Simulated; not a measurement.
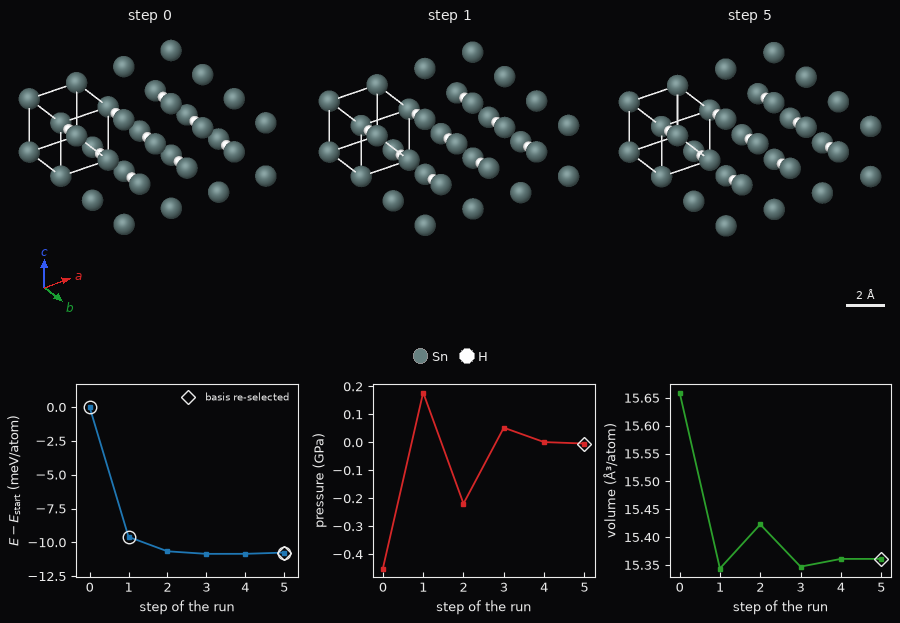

Frames of a relaxation of solid SnH (a generated structure, set up in P4/mmm), marked on the history of the run. A ball-and-stick model of the cell of the calculation, repeated 3 × 3 × 1 with one cell outlined, seen from a free direction.

Computed with DFT PBE, scalar-relativistic, plane waves, PAW. Settings: plane-wave cutoff 420 eV; k-point mesh 18 × 18 × 16; occupations gaussian; smearing width 0.1 eV; no spin polarisation; cell and atoms relaxed; force threshold 0.01 eV/Å; at most 80 steps.

Describe the path.

Answer. No atom moves by more than 0.005 Å relative to the cell. The drawn cell changes as follows: a = b 3.065 → 3.127 Å (+2.0 %), c 3.334 → 3.141 Å (−5.8 %); the volume changes by −1.9 %. The space group, which depends on the tolerance, stays P4/mmm (No. 123). After 4 accepted moves (5 points after the start) the energy has fallen by 10.8 meV per atom. All forces vanish by symmetry, so only the cell relaxes. The pressure goes from −0.45 to 0.00 GPa. At 1 point the geometry stayed and the basis and grid were re-selected for the new cell (energy shift of 0.1 meV per atom at most each time). Energy changes below include the shifts from bases selected anew. From step 0 to 1: volume −2.0 %, energy −9.6 meV per atom. From step 1 to 5: volume +0.1 %, energy −1.2 meV per atom.

| step | E − E(0), meV/atom | pressure, GPa | volume, Å³/atom | note |
| --- | --- | --- | --- | --- |
| 0 | 0.00 | -0.45 | 15.660 |  |
| 1 | -9.59 | 0.18 | 15.344 |  |
| 2 | -10.66 | -0.22 | 15.423 |  |
| 3 | -10.84 | 0.05 | 15.347 |  |
| 4 | -10.84 | 0.00 | 15.361 |  |
| 5 | -10.75 | 0.00 | 15.361 | same geometry, new basis |

The PBE cell relaxation behind this (2 atoms in its input) took 33 s (wall time) on one thread of Intel Xeon 6975P-C (Granite Rapids), with a peak memory of 0.55 GiB. Launch command: `dft run input.yaml --threads 1 --pin off --max-ram 2560MiB --backend cpu --events-out ev --progress --plain --runs-dir out`. The host was shared with other jobs. The program was a development build.
